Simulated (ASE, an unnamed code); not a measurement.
# Localised basis functions on hcp Mg, size series (36 atoms)

Aim: test how closely localised support functions follow the reference on hcp Mg, size series (36 atoms), and at what cost. A setting counts as converged where the r.m.s. difference of forces stays under 1 % of the r.m.s. force.

Program: the unnamed code. Level of theory: Kohn-Sham DFT, PBE, PAW (set soft_2), plane waves. Results are calculated unless marked as measured.

### 1. Starting point

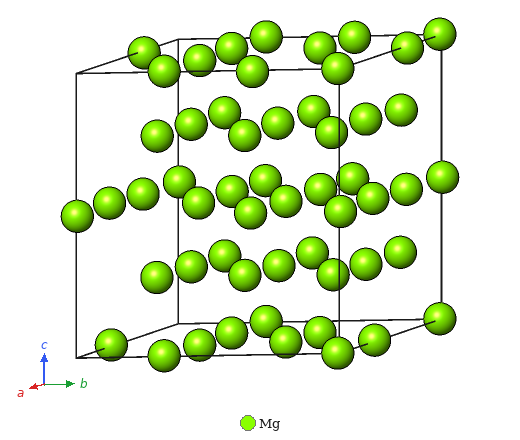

The starting structure, seen slightly off an axis (magnesium green). Some periodic images of atoms are drawn too.

Limits known from the start: Only the Γ point is sampled, in a cell whose shortest periodic width is 8 Å.

### 2. Plane-wave single point

This run is the reference for what follows, at a cutoff of 420 eV.

File input.yaml:

```yaml
crystal:
  lattice:
    - [9.627, 0.0, 0.0]
    - [-4.8135, 8.33723, 0.0]
    - [0.0, 0.0, 10.422]
  atoms:
    - { symbol: Mg, position: [0.00011, 0.99385, 0.00108] }
    - { symbol: Mg, position: [0.10556, 0.21783, 0.24784] }
    - { symbol: Mg, position: [0.99844, 0.00386, 0.49818] }
    - { symbol: Mg, position: [0.11166, 0.21966, 0.75175] }
    - { symbol: Mg, position: [0.99591, 0.33277, 0.00224] }
    - { symbol: Mg, position: [0.11362, 0.5536, 0.25356] }
    - { symbol: Mg, position: [0.00795, 0.33456, 0.49855] }
    - { symbol: Mg, position: [0.10284, 0.55488, 0.74915] }
    - { symbol: Mg, position: [0.99995, 0.66992, 0.99559] }
    - { symbol: Mg, position: [0.11072, 0.88687, 0.24988] }
    - { symbol: Mg, position: [0.00023, 0.66276, 0.49876] }
    - { symbol: Mg, position: [0.11824, 0.89321, 0.75028] }
    - { symbol: Mg, position: [0.33913, 0.00219, 0.9932] }
    - { symbol: Mg, position: [0.44396, 0.22198, 0.25022] }
    - { symbol: Mg, position: [0.33518, 0.99656, 0.49633] }
    - { symbol: Mg, position: [0.44737, 0.22289, 0.75137] }
    - { symbol: Mg, position: [0.34051, 0.33495, 0.00311] }
    - { symbol: Mg, position: [0.44696, 0.55591, 0.24896] }
    - { symbol: Mg, position: [0.33308, 0.33421, 0.49946] }
    - { symbol: Mg, position: [0.44491, 0.55059, 0.74954] }
    - { symbol: Mg, position: [0.33438, 0.66826, 0.99833] }
    - { symbol: Mg, position: [0.44362, 0.88486, 0.24788] }
    - { symbol: Mg, position: [0.33506, 0.67097, 0.50145] }
    - { symbol: Mg, position: [0.43884, 0.8824, 0.7575] }
    - { symbol: Mg, position: [0.6669, 0.00448, 0.00615] }
    - { symbol: Mg, position: [0.77705, 0.22021, 0.25277] }
    - { symbol: Mg, position: [0.6683, 0.99815, 0.50467] }
    - { symbol: Mg, position: [0.77548, 0.22094, 0.7493] }
    - { symbol: Mg, position: [0.66589, 0.33982, 0.99973] }
    - { symbol: Mg, position: [0.77845, 0.55479, 0.25486] }
    - { symbol: Mg, position: [0.66898, 0.33673, 0.49942] }
    - { symbol: Mg, position: [0.78322, 0.55642, 0.74679] }
    - { symbol: Mg, position: [0.6684, 0.66777, 0.00549] }
    - { symbol: Mg, position: [0.77869, 0.89027, 0.25134] }
    - { symbol: Mg, position: [0.6636, 0.66651, 0.49928] }
    - { symbol: Mg, position: [0.77444, 0.88281, 0.7506] }
kpoints:
  mp_grid: { grid: [1, 1, 1] }
hamiltonian:
  xc: pbe
scf:
  occupations: { method: fermi_dirac, width: 0.1 }
output:
  forces: true
  stress: true
  populations: intrinsic
  dos:
    method: { smearing: { sigma: 0.08 } }
    de: 0.1
    projected: { site_lists: { Mg: [Mg] } }
  eigenvalues: true
  write_density: true
  write_potential: true
  volumetric_format: npy
```

The run is started by

```bash
$ dft run input.yaml --threads 8 --pin off --max-ram 15872MiB --backend cpu --events-out ev --progress --plain --runs-dir out
```

Numbers of over 12 decimals in the logs are rounded to 6 here.

The program printed:

```text
Engine: dft, aarch64-unknown-linux-gnu
Pseudopotentials: kind: paw
Pseudopotential: Mg, paw, valence charge 10, recommended cutoff 420 eV (normal), Mg.paw
[... 5 lines on functional and potentials left out ...]
Crystal: 36 atoms, lattice volume = 836.496 Å³
Basis set: ecut = 420 eV, 16349 PW (Γ), exchange–correlation on 144×144×144 points (8 copies of the dense FFT grid, shifted against one another)
Bands: 216, of which v1, the nominal top of the filled ones, is band 180 counted from 1 (179 counted from 0)
Symmetry: 1 space group operations
Space group: P1 (ITA 1), of the structure as read, at distance tolerance 9.4e-5 Å
k-points: 1
[... 3 lines on functional and potentials left out ...]
Initial density: superposition of atomic densities (neutral atoms: chi_scale 0, normalization atom), corrected by the library's trained network
Initial wavefunctions: pseudopotential atomic-orbital guess
Functional: x = pbe(κ = 0.804, μ = 0.219515), c = pbe(β = 0.066725)
SCF iter   1: F=—  HF=-69245.169521 eV  |F-HF|=—  |Δ(HF+E_count)|=         —  Δρ=4.52e-3  dr2=3.33e-1  ethr=1.77e-3  ⟨swp⟩=13.0  Hψ=990  notcnv=0
preconditioner: auto → Kerker (q_TF=auto, 2.371 Å⁻¹)  [metal: Δε(μ)=0.015 eV  Ē_g=4.226 eV  σ=0.100 eV  W_gap=0.04  n_scr=210 (ndim 8)  ℏωp=10.9 eV  f_vac=0.000  D(μ)=53.94/eV (n_scr^D=562)]
SCF iter   2: F=—  HF=-69245.143743 eV  |F-HF|=—  |Δ(HF+E_count)|=   2.58e-2  Δρ=3.24e-3  dr2=1.62e-1  ethr=9.26e-5  ⟨swp⟩=1.0  Hψ=249  notcnv=0
SCF iter   3: F=—  HF=-69245.118202 eV  |F-HF|=—  |Δ(HF+E_count)|=   2.55e-2  Δρ=7.47e-4  dr2=7.94e-3  ethr=4.50e-5  ⟨swp⟩=1.0  Hψ=216  notcnv=0
SCF iter   4: F=—  HF=-69245.117023 eV  |F-HF|=—  |Δ(HF+E_count)|=   1.18e-3  Δρ=6.76e-5  dr2=6.19e-5  ethr=2.21e-6  ⟨swp⟩=2.0  Hψ=252  notcnv=0
SCF iter   5: F=—  HF=-69245.117305 eV  |F-HF|=—  |Δ(HF+E_count)|=   2.83e-4  Δρ=2.54e-5  dr2=7.91e-6  ethr=1.72e-8  ⟨swp⟩=2.0  Hψ=401  notcnv=0
SCF iter   6: F=—  HF=-69245.117305 eV  |F-HF|=—  |Δ(HF+E_count)|=   9.33e-7  Δρ=9.50e-6  dr2=1.05e-6  ethr=2.20e-9  ⟨swp⟩=2.0  Hψ=357  notcnv=0
SCF iter   7: F=-69245.117304 eV  HF=-69245.117304 eV  |F-HF|=3.32e-8  |Δ(HF+E_count)|=   2.67e-7  Δρ=1.93e-6  dr2=5.58e-8  ethr=2.78e-11  ⟨swp⟩=8.0  Hψ=1328  notcnv=0
SCF 1 converged in 7 iterations: F = -69245.117304 eV  dr2 = 5.58e-8
  greatest PAW one-centre occupation: 1.000 electrons in one spin orbital (limit 2), on the Mg atom at site 33 (counted from 0), in its partial waves of l = 0
SCF converged after 7 iterations
Free energy (F): -69245.117304 eV
Harris-Foulkes:  -69245.117304 eV  (|F-HF|=3.32e-8)
Internal energy: -69243.371728 eV  (E = F + TS)
E sigma→0 (E₀):  -69244.244516 eV
Entropy (-TS):   -1.745576 eV (-48.488 meV/atom)
Fermi energy:    5.900032 eV
--- Per-component energies (eV) ---
  E_band       = -12901.877581
  E_kinetic    = 2705.661569
  E_local      = -58515.803776  (includes V_loc(G=0)·N_el)
  E_nonlocal   = 3437.616065
  E_hartree    = 20901.962514
  E_xc         = -1021.205553
  E_vxc        = -1317.240183  (∫ρ·V_xc dr)
  E_paw        = -10529.640343  (= ΣΔE_a)
  E_vpaw       = -1016.012557  (= ΣTr[D̂ρ^β])
  E_aug_tail   = -0.000127  (compensation charges beyond the density's cutoff)
  E_ewald      = -26221.962076
  E_smearing   = -1.745576  (= −TS)
  E_closure    = -0.000000  (closes the sum)
  Σ components = -69245.117304   (vs F -69245.117304, Δ=0.00e0)
--- Forces (eV/Å), atoms counted from 1 ---
  atom   1  Mg    -0.05902371     0.13536616    -0.02088763
  atom   2  Mg     0.07488559     0.05522325     0.02717338
  atom   3  Mg     0.07772734    -0.07143461     0.04381373
  atom   4  Mg    -0.03947264     0.02107529    -0.01173861
  atom   5  Mg     0.06002133     0.01242625    -0.03784609
  atom   6  Mg    -0.04906069     0.02093437    -0.06628691
  atom   7  Mg    -0.13854618    -0.01906159     0.04506656
  atom   8  Mg     0.17169029     0.00406860     0.01603871
  atom   9  Mg     0.06498596    -0.06302475     0.09454883
  atom  10  Mg     0.01409553    -0.00470492    -0.03263718
  atom  11  Mg    -0.01903400     0.07201291     0.04480067
  atom  12  Mg    -0.06921949    -0.07642961    -0.07172493
  atom  13  Mg    -0.06134384    -0.01124310     0.15038728
  atom  14  Mg     0.00916965    -0.00227310    -0.03708023
[...]
atom  35  Mg     0.06305423    -0.01449142     0.00983150
  atom  36  Mg     0.02820958     0.08007875     0.03813759
  max |Σ_I F_I| component: 1.90e-6 eV/Å
--- Stress (GPa, compression-positive) ---
        0.895715      -0.013788      -0.007922
       -0.013788       1.042489       0.005776
       -0.007922       0.005776      -0.869423
  P = ⅓ Tr σ = 0.3563 GPa (3.563 kbar)
--- Band table (eV) ---
  k-point 0: bands = ["-70.5487", "-70.5470", "-70.5470", "-70.5443", [... 200 levels ...], "8.3067", "8.3119", "8.3234", "8.3299", "8.3339", "8.3413", "8.3445", "8.3500", "8.3533", "8.3646", "8.3709", "9.6544"]
--- intrinsic populations: 36 sites ---
  site symbol       q [e]
     0     Mg      9.6424
     1     Mg      9.7479
     2     Mg      9.7080
[...]
35     Mg      9.6699
  spilling = 0.029738 (of n_electrons = 360.000000)
```

The job ended after 3.3 s (8 threads of Arm Neoverse V1, shared host; peak memory 0.88 GiB; 23 s of CPU time).

Read from the output:

| Property | Result |
| --- | --- |
| free energy | -69245.1173 eV |
| free energy per atom | -1923.4755 eV/atom |
| SCF cycles | 7 |
| pressure | 0.3563 GPa |
| r.m.s. force component | 0.05754 eV/Å |
| longest force | 0.1791 eV/Å |
| Fermi energy | 5.9 eV |
| levels partly filled by over 2 per cent | 20 |
| spilling of the projection | 0.02974 |

Length of the force by element:

| element | coordination | atoms | mean length of the force (eV/Å) | spread | least | most |
| --- | --- | --- | --- | --- | --- | --- |
| Mg | all | 36 | 0.0904 | 0.042 | 0.0285 | 0.179 |

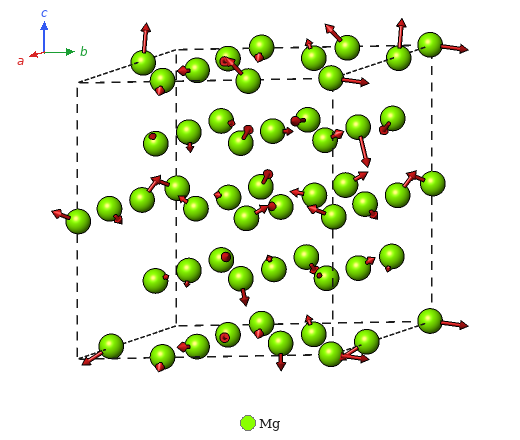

Forces as arrows; the longest in the cell is 0.179 eV/Å. Some periodic images of atoms are drawn too.

States in the cell by windows of 1 eV, zero at the Fermi level; the larger projections on atomic orbitals stand beside the total:

| from (eV) | to (eV) | total | Mg s |
| --- | --- | --- | --- |
| -10 | -8 | 0.0 | 0.0 |
| -8 | -7 | 2.0 | 2.0 |
| -7 | -6 | 0.0 | 0.0 |
| -6 | -5 | 14.7 | 14.5 |
| -5 | -4 | 1.2 | 1.2 |
| -4 | -3 | 24.0 | 22.2 |
| -3 | -2 | 0.9 | 0.0 |
| -2 | -1 | 5.0 | 2.5 |
| -1 | 0 | 24.8 | 5.2 |
| 0 | 1 | 25.3 | 3.3 |
| 1 | 2 | 20.0 | 15.1 |
| 2 | 3 | 24.0 | 1.2 |

The curve was stored every 0.10 eV, coarse against its broadening of 0.08 eV, so these counts are rough.

The stored curve holds about 73 of the 360 electrons; the rest, give or take the few that broadening carries across the Fermi level, lie in deeper levels below its range.

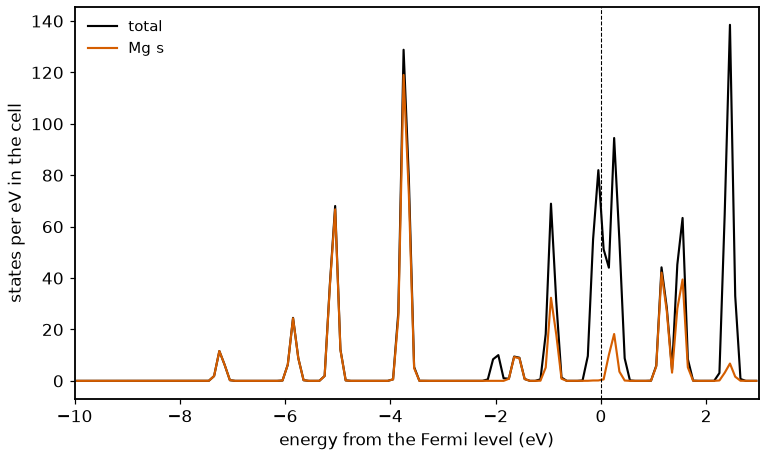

Total and projected density of states, with the broadening of the input.

The levels nearest the highest filled one (over half full), pooled over k-points and spins:

| level less the highest filled one (eV) | occupation |
| --- | --- |
| -0.114 | 1.58 |
| -0.110 | 1.57 |
| -0.0947 | 1.52 |
| -0.0128 | 1.17 |
| -0.0012 | 1.11 |
| 0 | 1.10 |
| 0.0218 | 0.994 |
| 0.029 | 0.958 |
| 0.0366 | 0.92 |
| 0.229 | 0.222 |
| 0.235 | 0.21 |
| 0.241 | 0.198 |

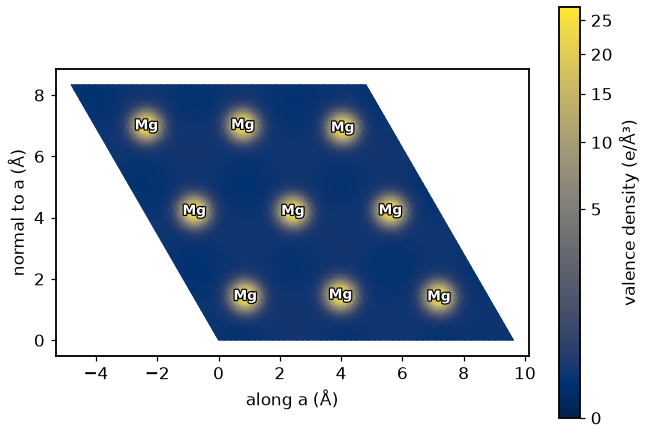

Valence density in the ab plane at fractional z = 0.001, with atoms of Mg within 0.2 Å of it. It is the smooth field of the valence electrons, not physical close to the nuclei. The map starts off the cell's origin, so that atoms lie inside it. The colour scale is stretched toward low values.

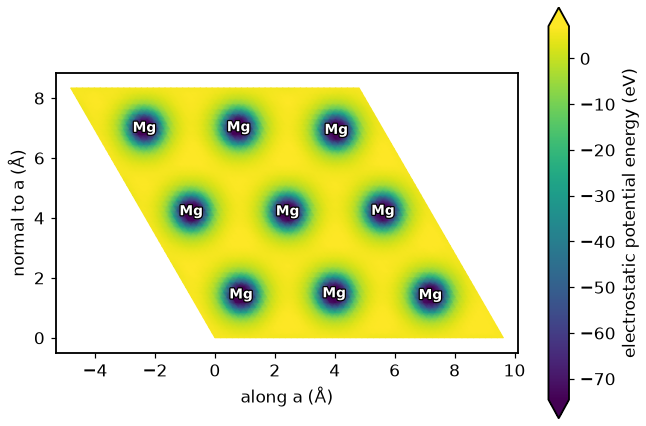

Electrostatic potential energy in the ab plane at fractional z = 0.001, with atoms of Mg within 0.2 Å of it. With pseudopotentials it is smooth inside the atoms' cores, unlike the true potential. The map starts off the cell's origin, so that atoms lie inside it.

### 3. Structure statistics

Bonds and neighbours are counted at the geometry of the runs.

Density 1.74 g/cm³, 23.24 Å³ an atom.

Pair distribution function in bins of 0.2 Å:

| r (Å) | total |
| --- | --- |
| 3.00 | 0.16 |
| 3.20 | 10.55 |
| 3.40 | 0.14 |
| 3.60 | 0.00 |
| 3.80 | 0.00 |
| 4.00 | 0.00 |
| 4.20 | 0.00 |
| 4.40 | 0.67 |
| 4.60 | 2.04 |
| 4.80 | 0.00 |
| 5.00 | 0.00 |
| 5.20 | 0.66 |
| 5.40 | 0.52 |
| 5.60 | 4.89 |
| 5.80 | 0.00 |
| 6.00 | 0.99 |
| 6.20 | 1.97 |
| 6.40 | 1.31 |
| 6.60 | 0.04 |
| 6.80 | 0.00 |
| 7.00 | 0.10 |
| 7.20 | 2.06 |
| 7.40 | 0.00 |
| 7.60 | 1.85 |
| 7.80 | 0.82 |

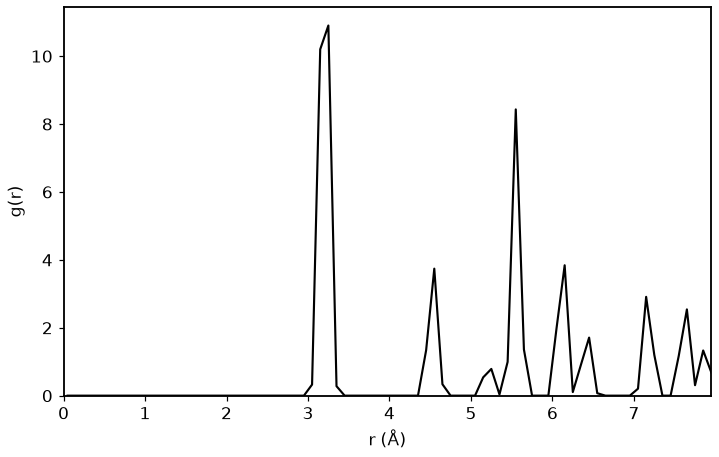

Pair distribution functions.

Bonds by pair of elements; cutoffs follow the first minimum of g(r), held within bounds set by covalent radii, and pairs that aren't listed don't count as bonded:

| pair A-B | cutoff (Å) | bonds | mean length (Å) | spread (Å) | shortest (Å) | B about A | A about B |
| --- | --- | --- | --- | --- | --- | --- | --- |
| Mg-Mg | 3.68 | 216 | 3.20 | 0.042 | 3.06 | 12 | 12 |

How many atoms have how many bonded neighbours:

| element | mean | 12 |
| --- | --- | --- |
| Mg | 12 | 36 |

The first maximum of g(r) stands at about 3.20 Å. By these cutoffs all Mg atoms have 12 bonded neighbours.

The surroundings of Mg24, which bears the longest force, nearest first, numbered as they follow in the input and with coordinates relative to it.

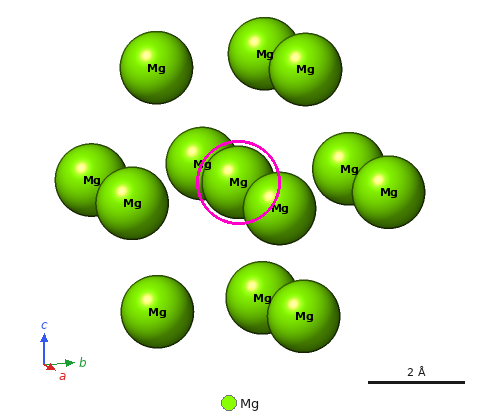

The atoms of the table, within 3.3 Å (arrows a, b, c point along x, y, z); some may hide others; the central atom is ringed.

| atom | x | y | z | distance (Å) | bonds | Fx | Fy | Fz (eV/Å) |
| --- | --- | --- | --- | --- | --- | --- | --- | --- |
| Mg24 | 0.00 | 0.00 | 0.00 | 0.00 | 12 | 0.064 | 0.069 | -0.152 |
| Mg13 | -1.54 | 1.00 | 2.46 | 3.06 | 12 | -0.061 | -0.011 | 0.150 |
| Mg21 | 0.03 | -1.79 | 2.51 | 3.08 | 12 | -0.011 | -0.025 | 0.052 |
| Mg12 | -3.14 | 0.09 | -0.08 | 3.14 | 12 | -0.069 | -0.076 | -0.072 |
| Mg8 | -1.66 | -2.73 | -0.09 | 3.20 | 12 | 0.172 | 0.004 | 0.016 |
| Mg23 | 0.02 | -1.76 | -2.67 | 3.20 | 12 | 0.029 | -0.072 | 0.012 |
| Mg25 | 1.61 | 1.02 | 2.59 | 3.22 | 12 | 0.048 | -0.099 | -0.070 |
| Mg20 | 1.66 | -2.77 | -0.08 | 3.23 | 12 | -0.035 | 0.048 | -0.003 |
| Mg36 | 3.23 | 0.00 | -0.07 | 3.23 | 12 | 0.028 | 0.080 | 0.038 |
| Mg16 | -1.56 | 2.84 | -0.06 | 3.24 | 12 | -0.001 | 0.005 | -0.056 |
| Mg28 | 1.61 | 2.82 | -0.09 | 3.25 | 12 | 0.036 | 0.003 | 0.030 |
| Mg27 | 1.65 | 0.97 | -2.63 | 3.26 | 12 | -0.042 | 0.023 | -0.051 |
| Mg15 | -1.55 | 0.95 | -2.72 | 3.27 | 12 | -0.047 | 0.053 | 0.086 |

The column of bonds counts only the pairs Mg-Mg within 3.68 Å; other neighbours, such as metal atoms beside each other in a compound, aren't counted, and periodic images can show an atom twice.

### 4. Support functions medium

With localised support functions most steps grow linearly with size, though the diagonalisation grows faster unless the density matrix is cut; this run measures error and cost at this size.

This step: Kohn-Sham DFT, PBE, PAW (set soft_2), localised support functions (medium) (unnamed code).

input.yaml, the sections that differ from step 2:

```yaml
scf:
  occupations: { method: fermi_dirac, width: 0.1 }
  eigensolver: { kind: { support_functions: { accuracy: medium } } }
  max_iter: 150
output:
  forces: true
  eigenvalues: true
# crystal, kpoints, hamiltonian: as in step 2
```

The program printed:

```text
Warning: scf.eigensolver.kind.support_functions: disabling space-group detection — the functions' gradient is summed over unrotated k-points, so no spatial operation reduces the k-mesh or symmetrises the density; time reversal is kept, so that k and −k are solved as one point where they differ and the mesh holds both, and exact exchange and, on two spinor components, a DFT+U term hold to it where the run has them: [...]
settings of this run that can trade accuracy for cost: scf.eigensolver.kind.support_functions [...]
[...]
Crystal: 36 atoms, lattice volume = 836.496 Å³
Basis set: ecut = 420 eV, 16349 PW (Γ), exchange–correlation on 144×144×144 points (8 copies of the dense FFT grid, shifted against one another)
Bands: 216, of which v1, the nominal top of the filled ones, is band 180 counted from 1 (179 counted from 0)
Symmetry: 1 space group operations
k-points: 1
[...]
SCF iter   1: F=—  HF=-69205.652666 eV  |F-HF|=—  |Δ(HF+E_count)|=         —  Δρ=1.17e-2  dr2=2.14e0  ethr=1.00e-1
[...]
SCF iter   9: F=—  HF=-69245.130442 eV  |F-HF|=—  |Δ(HF+E_count)|=   4.36e-4  Δρ=2.51e-5  dr2=6.89e-6  ethr=4.96e-9  κ⁻¹=1.9e-7(r=7)
SCF iter  10: F=-69245.130626 eV  HF=-69245.130626 eV  |F-HF|=2.72e-9  |Δ(HF+E_count)|=   1.84e-4  Δρ=7.25e-6  dr2=4.54e-7  ethr=1.91e-9
SCF 1 converged in 10 iterations: F = -69245.131262 eV  dr2 = 4.54e-7
[...]
SCF converged after 10 iterations
Stability not checked: this state was not tested for a lower state beside it, because the mixer in use, unlike msr1, does not test its closes by its own steps (another_mixer; see scf.mixing.algorithm and scf.lower_state_search)
Free energy (F): -69245.131262 eV
[...]
Internal energy: -69243.386077 eV  (E = F + TS)
E sigma→0 (E₀):  -69244.258670 eV
Entropy (-TS):   -1.745185 eV (-48.477 meV/atom)
Fermi energy:    5.899614 eV
[...]
Σ components = -69245.131262   (vs F -69245.131262, Δ=0.00e0)
--- Forces (eV/Å), atoms counted from 1 ---
  atom   1  Mg    -0.05927481     0.13555873    -0.02104717
  atom   2  Mg     0.07501365     0.05513775     0.02735485
  atom   3  Mg     0.07789660    -0.07151719     0.04402052
  atom   4  Mg    -0.03954021     0.02110377    -0.01194034
[...]
atom  36  Mg     0.02826772     0.08010928     0.03804526
  max |Σ_I F_I| component: 1.30e-3 eV/Å
--- Band table (eV) ---
[...]
```

Elapsed: 39 s, on 8 threads; peak memory 2.2 GiB; 5 min of CPU time.

The program notes that the band table was not solved further than the SCF left it and it switched symmetry off.

Keys that differ from the reference: support_functions.accuracy = "medium" and scf.max_iter = 150.

Forces differ from the reference by 0.18 meV/Å r.m.s., 0.32 % of their size, within a tolerance of 1 %; the energy by -0.39 meV/atom.

### 5. Cost against change

Differences are against the plane-wave reference (Kohn-Sham DFT, PBE, PAW (set soft_2), plane waves), whose r.m.s. force component is 0.0575 eV/Å. Energies are set beside the reference only for runs with its functional, potentials and electron count. Times are for 8 threads of Arm Neoverse V1, shared host. The reference's time includes the DOS, the stress and grids, which some other runs skip.

| run | Δ force, r.m.s. (meV/Å) | share of r.m.s. force (%) | Δ energy (meV/atom) | cycles | time | host memory (GiB) |
| --- | --- | --- | --- | --- | --- | --- |
| reference | - | - | - | 7 | 3.3 s | 0.88 |
| support functions medium | 0.185 | 0.321 | -0.388 | 10 | 39 s | 2.2 |

### 6. Outcome

| Property | Result |
| --- | --- |
| free energy per atom | -1923.4755 eV/atom |
| density | 1.737 g/cm³ |
| pressure | 0.3563 GPa |
| r.m.s. force component | 0.05754 eV/Å |
| wall time of the 2 DFT runs | 42 s |

What this shows: Against plane waves at 420 eV, the forces differ by 0.18 meV/Å (0.32 %) with support functions medium. At 36 atoms the run with support functions medium takes roughly 12 times the time of plane waves (whose run also made extra analyses, so the like-for-like ratio is larger), in 10 SCF cycles against 7. Differences between support functions and plane waves include what basis error the plane-wave run still has.

20 levels are partly filled, by over 2 % (at Γ alone), as in a metal. By these cutoffs all Mg atoms have 12 bonded neighbours.

[Logs are printed without paths, hosts, clocks, repeated set-up lines and the standing remarks that a program may print on its own settings, such as how far it seeks lower states.]

[Hosts, paths, dates, database ids (printed as entryN), source tags and the programs' standing remarks are cut or masked in the printed files.]
